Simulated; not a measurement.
# The band structure of MoSi₂N₄ monolayer

MoSi₂N₄ monolayer, a = 2.886 Å in the plane. The plot shows bands computed with PBE (a plane-wave cutoff of 420 eV and 18 × 18 × 1 k-points). Zero is the top of the valence band.

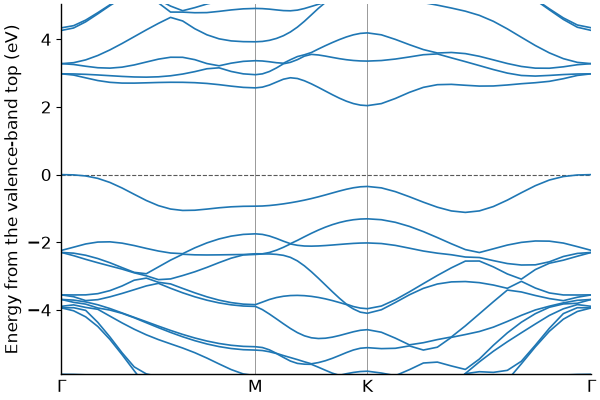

Along this path the valence-band top lies at Γ and the conduction-band bottom at K. That makes an indirect gap of 2.04 eV. Vertical transitions start at 2.39 eV, at K. The uppermost valence band stands alone and spans 1.1 eV. Gaps from PBE tend to fall short of measured ones, often by a third or more. Spin–orbit coupling isn't included.

The run (SCF, bands and DOS, PBE-D3(BJ), Si2MoN4, 7 atoms, k-mesh 18×18×1, cutoff 420 eV) took 21 s on 4 threads of Arm Neoverse V2, shared host.
